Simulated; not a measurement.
# What SrZrO3 (model cell, started as cubic perovskite with Zr in the octahedra) distorts into, part 3 of 3

Aim: this structure of SrZrO3 (model cell, started as cubic perovskite with Zr in the octahedra) is to be tested for unstable modes, and one is followed downhill.

DFT LDA, scalar-relativistic, plane waves, PAW; PAW set soft_1.

So far. Step 5 (Energy along the mode, all amplitudes (two of the runs …): The lowest of the steps tried is at 0.45 Å, 50.0 meV/atom below the parent; the bottom of the well need not coincide with a step. Step 7 (The new phase in its own primitive cell): The largest force component left is 0.021 meV/Å and the pressure is -0.004 GPa, within the tolerances set. The cell now holds 13.37 Å³/atom. The relaxed cell has a = 5.764, c = 13.942 Å (conventional setting).

The structure was built from a prototype and need not be the compound's stable phase.

## 8. Modes of the new phase, k-mesh 6×6×6

A relaxed structure may still be a saddle point, so its zone-centre modes are computed. The response to a homogeneous field gives the Born charges and the dielectric tensor.

Contents of input.yaml:

```yaml
crystal:
  lattice:
    - [2.88196365, 1.6639024891, 4.6474008575]
    - [-2.88196365, 1.6639024891, 4.6474008575]
    - [0.0, -3.3278049782, 4.6474008575]
  atoms:
    - { symbol: Sr, position: [0.75, 0.75, 0.75] }
    - { symbol: Sr, position: [0.25, 0.25, 0.25] }
    - { symbol: Zr, position: [0.5, 0.5, 0.5] }
    - { symbol: Zr, position: [0.0, 0.0, 0.0] }
    - { symbol: O, position: [0.3225200563, 0.75, 0.1774799437] }
    - { symbol: O, position: [0.6774799437, 0.25, 0.8225200563] }
    - { symbol: O, position: [0.1774799437, 0.3225200563, 0.75] }
    - { symbol: O, position: [0.8225200563, 0.6774799437, 0.25] }
    - { symbol: O, position: [0.25, 0.8225200563, 0.6774799437] }
    - { symbol: O, position: [0.75, 0.1774799437, 0.3225200563] }
kpoints:
  mp_grid: { grid: [6, 6, 6] }
hamiltonian:
  xc: lda
  pseudopotentials: { kind: paw, paw: { folder: soft_1 }, xc_functional: pbe }
scf:
  occupations: { method: fixed }
output:
  eigenvalues: true
phonons:
  method: dfpt
  dielectric: true
  rigid_motions: translations
```

The run is started by

```
$ dft run input.yaml --threads 4 --pin off --max-ram 16384MiB --backend cpu --events-out ev --progress --plain --runs-dir out
```

Numbers of over 12 decimals in the logs are rounded to 6 here.

Output:

```text
[...]
Crystal: 10 atoms, lattice volume = 133.714 Å³
Basis set: ecut = 420 eV, 2661 PW (Γ), exchange–correlation on 80×80×80 points (8 copies of the dense FFT grid, shifted against one another)
Bands: 50, of which v1, the nominal top of the filled ones, is band 40 counted from 1 (39 counted from 0)
Symmetry: 12 space group operations
k-points: 112 of 216 (irreducible under 1 space group operation, time reversal used)
[...]
SCF iter   1: F=—  HF=-18395.089086 eV  |F-HF|=—  |Δ(HF+E_count)|=         —  Δρ=5.63e-2  dr2=3.21e0  ethr=3.10e-3  ⟨swp⟩=5.7  Hψ=23335  notcnv=0  defer=797
[...]
SCF iter  10: F=-18394.298295 eV  HF=-18394.298295 eV  |F-HF|=3.64e-12  |Δ(HF+E_count)|=  3.64e-12  Δρ=1.10e-7  dr2=1.16e-11  ethr=1.00e-12  ⟨swp⟩=21.3  Hψ=47131  notcnv=0
SCF 1 converged in 10 iterations: F = -18394.298295 eV  dr2 = 1.16e-11
[...]
NSCF: frozen V_eff on 6 k-points
DFPT response loops at Γ: preconditioner auto → none (the input reference at scf.mixing.eps_inf says where Resta's filter doesn't serve); β = 0.50; Broyden in place of MSR1
SCF converged after 10 iterations
Free energy (F): -18394.298295 eV
[...]
Internal energy: -18394.298295 eV  (E = F + TS)
E sigma→0 (E₀):  -18394.298295 eV
Fermi energy:    9.058924 eV
[...]
--- Band table (eV; the first three rows and the last of 112) ---
  k-point 0: bands = [... 36 lower, 8.7502, 8.8671, 8.8671, 9.0589, 12.7907, 12.9234, 12.9234, 14.6389, ... 6 higher]
  k-point 1: bands = [... 36 lower, 8.6885, 8.8561, 8.8737, 8.9515, 13.0671, 13.1887, 13.2003, 15.0279, ... 6 higher]
  k-point 2: bands = [... 36 lower, 8.5213, 8.7543, 8.8383, 8.8898, 13.6822, 13.8383, 13.8668, 15.0715, ... 6 higher]
  k-point 111: bands = [... 36 lower, 8.3969, 8.3969, 8.4965, 8.4965, 14.5178, 14.5178, 14.6072, 14.6072, ... 6 higher]
--- Phonons (Γ-DFPT): 6 representative perturbations + reference, on 112 of 216 k-points (Σ response iterations 24) ---
  k mesh reduced under 1 symmetry operation, with k and −k counted as one. Each operation leaves every solved perturbation unchanged. A smaller set is not considered because the run solves the response to a homogeneous field
  ASR residual: 6.891e-5 → 0.000e0 eV/Å²; symmetrization residual: 3.183e-6 eV/Å²
  ASR residual per site (eV/Å²): 2.07e-5 2.07e-5 2.77e-5 2.77e-5 6.70e-5 6.70e-5 6.89e-5 6.89e-5 6.70e-5 6.70e-5
  Γ frequencies (cm⁻¹): -57.04 -57.04 -39.18 0.00 0.00 0.00 80.08 106.97 106.97 175.90 175.90 193.07 193.07 207.66 240.82 240.82 282.69 283.42 333.00 333.00 339.13 349.24 406.65 406.65 505.06 536.28 536.28 577.33 577.33 810.21
  ε∞ (high-frequency dielectric tensor):
        4.702288     0.000000     0.000000
        0.000000     4.702288     0.000000
        0.000000     0.000000     4.540382
  softest optical mode at Γ: -57.04 cm⁻¹; the repairs (sum rule, projections) moved no ω² at Γ by more than (1.69 cm⁻¹)²
  Born effective charges Z* (e; rows j = field, columns β = displacement):
    site 0:
         2.56524    0.00000    0.00000
        -0.00000    2.56524    0.00000
        -0.00000   -0.00000    2.35652
    site 1:
         2.56524    0.00000    0.00000
        -0.00000    2.56524    0.00000
         0.00000   -0.00000    2.35652
    site 2:
         6.02489   -0.45468    0.00000
         0.45468    6.02489    0.00000
         0.00000   -0.00000    5.73793
    site 3:
         6.02489    0.45468    0.00000
        -0.45468    6.02489    0.00000
        -0.00000   -0.00000    5.73793
    site 4:
        -3.28055    0.72256   -1.12080
         0.72256   -2.44620    0.64710
        -1.18566    0.68454   -2.69815
    site 5:
        -3.28055    0.72256   -1.12080
         0.72256   -2.44620    0.64710
        -1.18566    0.68454   -2.69815
    site 6:
        -2.02903    0.00000    0.00000
        -0.00000   -3.69772   -1.29419
         0.00000   -1.36909   -2.69815
    site 7:
        -2.02903    0.00000    0.00000
        -0.00000   -3.69772   -1.29419
         0.00000   -1.36909   -2.69815
    site 8:
        -3.28055   -0.72256    1.12080
        -0.72256   -2.44620    0.64710
         1.18566    0.68454   -2.69815
    site 9:
        -3.28055   -0.72256    1.12080
        -0.72256   -2.44620    0.64710
         1.18566    0.68454   -2.69815
  Z* charge neutrality: 1.417e-5 e pre-enforcement
  k-mesh period / interband length: 34.3 Å / 1.57 Å = 21.82 at k = (0.0000, 0.0000, 0.0000), direct gap 3.732 eV — 14 or more, which is no proof of convergence
  optical modes at Γ without the LO–TO term, one row a degenerate level:
      ω (cm⁻¹)  modes    IR ((D/Å)²/amu)
        -57.04      2             0.0000
        -39.18      1            25.9885
         80.08      1             0.0000
        106.97      2            19.0154
        175.90      2             0.0000
        193.07      2            17.9222
        207.66      1            26.2730
[...]
optical modes at Γ + LO–TO along q̂ = [1.0000, 0.0000, 0.0000]:
      ω (cm⁻¹)  modes    IR ((D/Å)²/amu)
[...]
optical modes at Γ + LO–TO along q̂ = [0.0000, 1.0000, 0.0000]:
      ω (cm⁻¹)  modes    IR ((D/Å)²/amu)
[...]
optical modes at Γ + LO–TO along q̂ = [0.0000, 0.0000, 1.0000]:
      ω (cm⁻¹)  modes    IR ((D/Å)²/amu)
[...]
240.82      2            67.4361
        282.69      1             0.0000
        283.42      1             0.0000
        333.00      2            33.8214
        334.75      1             8.2534
        339.13      1             0.0000
        349.24      1             0.0000
        406.65      2             0.0000
        536.28      2            74.0791
        577.33      2             0.0000
        717.88      1            89.8488
        810.21      1             0.0000
```

Wall time 2 min (4 threads of Intel Xeon 6975P-C (Granite Rapids), shared host); peak memory 3 GiB.

Numbers from this step:

```
sum-rule residual before enforcement                    : 6.89e-5 eV/Å²
miss of the charge sum rule                             : 1.42e-5 e
point group                                             : -3m
highest optical mode at the zone centre (no LO-TO term) : 810.2 cm⁻¹
lowest optical zone-centre mode                         : -57.04 cm⁻¹
mean high-frequency dielectric constant                 : 4.648
largest Born charge (third of the trace)                : 5.929 e
top of the zone-centre spectrum with the field          : 810.2 cm⁻¹
```

Without the LO-TO term. Patterns of degenerate modes are one choice out of their space. The modes at Γ (shares of kinetic energy by element, %) (negative means imaginary):

```
mode  frequency (cm⁻¹)  symmetry  Sr %  Zr %  O %
   1             -57.0        Eg    19     0   81
   2             -57.0        Eg    19     0   81
   3             -39.2       A2u    46     3   52
   4               0.0  acoustic    39    40   21
   5               0.0  acoustic    39    40   21
   6               0.0  acoustic    39    40   21
   7              80.1       A2g    96     0    4
   8             107.0        Eu    23     3   73
   9             107.0        Eu    23     3   73
  10             175.9        Eg    81     0   19
  11             175.9        Eg    81     0   19
  12             193.1        Eu    28    50   21
  13             193.1        Eu    28    50   21
  14             207.7       A2u    15    54   30
  15             240.8        Eu    10    26   65
  16             240.8        Eu    10    26   65
  17             282.7       A1g     0     0  100
  18             283.4       A1u     0    65   35
  19             333.0        Eu     0    78   22
  20             333.0        Eu     0    78   22
  21             339.1       A1u     0    35   65
  22             349.2       A2g     4     0   96
  23             406.6        Eg     0     0  100
  24             406.6        Eg     0     0  100
  25             505.1       A2u     0     3   97
  26             536.3        Eu     0     2   98
  27             536.3        Eu     0     2   98
  28             577.3        Eg     0     0  100
  29             577.3        Eg     0     0  100
  30             810.2       A2g     0     0  100
```

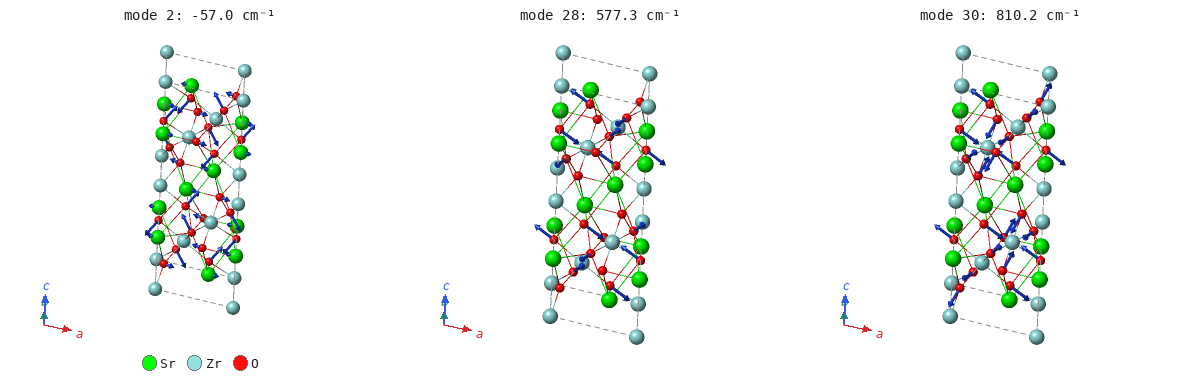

Displacement patterns of modes 2, 28 and 30 at Γ; arrows are exaggerated. Bonds to atoms that aren't drawn are left out. Some periodic images of atoms are drawn too.

Optical modes at the zone centre, without and with the macroscopic field of the longitudinal modes; each column is sorted by frequency, so a row need not hold one and the same mode. Modes with and without the field, by row:

```
rank among optical modes  no field (cm⁻¹)  q along (1, 0, 0) (cm⁻¹)  q along (0, 0, 1) (cm⁻¹)
                       1              -57                       -57                       -57
                       2              -57                       -57                       -57
                       3            -39.2                     -39.2                      80.1
                       4             80.1                      80.1                       107
                       5              107                       107                       107
                       6              107                     128.7                     127.6
                       7            175.9                     175.9                     175.9
                       8            175.9                     175.9                     175.9
                       9            193.1                     193.1                     193.1
                      10            193.1                     202.7                     193.1
                      11            207.7                     207.7                     240.8
                      12            240.8                     240.8                     240.8
                      13            240.8                     282.7                     282.7
                      14            282.7                     283.4                     283.4
                      15            283.4                     301.1                       333
                      16              333                       333                       333
                      17              333                     339.1                     334.8
                      18            339.1                     349.2                     339.1
                      19            349.2                     406.6                     349.2
                      20            406.6                     406.6                     406.6
                      21            406.6                     424.4                     406.6
                      22            505.1                     505.1                     536.3
                      23            536.3                     536.3                     536.3
                      24            536.3                     577.3                     577.3
                      25            577.3                     577.3                     577.3
                      26            577.3                     732.7                     717.9
                      27            810.2                     810.2                     810.2
```

Born charge (rows field, columns displacement) (e), principal values of the symmetric part by kind of site:

```
atom  atoms with these values    low  middle   high   mean
 Sr1                        2   2.36    2.57   2.57   2.50
 Zr3                        2   5.74    6.02   6.02   5.93
  O5                        6  -4.62   -2.03  -1.78  -2.81
```

In full for O5:

```
-3.28  0.72 -1.12
 0.72 -2.45  0.65
-1.19  0.68 -2.70
```

High-frequency dielectric tensor:

```
4.70 0.00 0.00
0.00 4.70 0.00
0.00 0.00 4.54
```

Transverse modes; imaginary modes are left out. Infrared lines, with heights relative to the strongest:

```
position (cm⁻¹)  lines merged  relative intensity
             80             1                 0.0
            107             1                  26
            176             1                 0.0
            193             1                  24
            208             1                  35
            241             1                  91
            283             2                 0.0
            333             1                  46
            339             1                 0.0
            349             1                 0.0
            407             1                 0.0
            505             1                  63
            536             1                 100
            577             1                 0.0
            810             1                 0.0
```

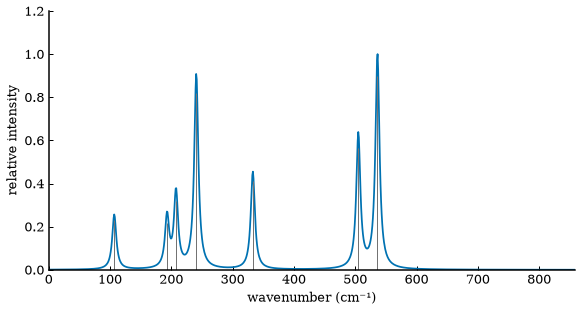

The infrared spectrum, broadened with Lorentzians of width 8 cm⁻¹; bars mark the lines.

Before it was imposed, the acoustic sum rule was missed by 6.9e-5 eV/Å² and the charge sum rule by 1.4e-5 e. Small misses are needed for a sound result but don't prove that mesh and cutoff are converged. The lowest optical mode is imaginary, 57.0i cm⁻¹, so the energy falls along it.

## 9. What came out

```yaml
unstable_mode_of_the_parent: q = (-0.5, -0.5, -0.5), 195i cm⁻¹
depth_at_the_lowest_point_sampled: 50.0 meV/atom
largest_atomic_shift_at_that_point: 0.45 Å
space_group_reached_within_0p01_a: R-3c
energy_gained_over_the_parent_first_relaxation_on_the_mesh_of_the_frozen_mode: 58.3 meV/atom
volume_per_atom_phase_reached: 13.4 Å³
gap_on_the_k_mesh_phase_reached: 3.73 eV
lowest_optical_zone_centre_mode_phase_reached: -57.0 cm⁻¹
highest_optical_mode_at_the_zone_centre_no_lo_to_term_phase_reached: 810 cm⁻¹
```

Along this mode the structure falls into R-3c, 58.3 meV/atom below the parent. At the parent's cell the well is 49.98 meV/atom deep on the steps tried, with its lowest point at a shift of 0.45 Å. Relaxing atoms and cell changes the gain by +8.32 meV/atom against the lowest step (energies at zero smearing). The new phase still has an imaginary mode at the zone centre of its cell, so it is a saddle point on the way to a lower structure. Of the 4 patterns followed to their end from this parent, this one ends 3.93 meV/atom above the lowest, Imma. Each path keeps the symmetry of its pattern, so a lower phase may lie along a pattern not tried. The PAW files were made for PBE and serve the other functionals too. The starting cell was built on a prototype and not taken from a measurement, so the phase need not exist.

[Logs are printed without paths, hosts, clocks, repeated set-up lines and the standing remarks that a program may print on its own settings, such as how far it seeks lower states.]

[Hosts, paths, dates, database ids (printed as entryN), source tags and the programs' standing remarks are cut or masked in the printed files.]
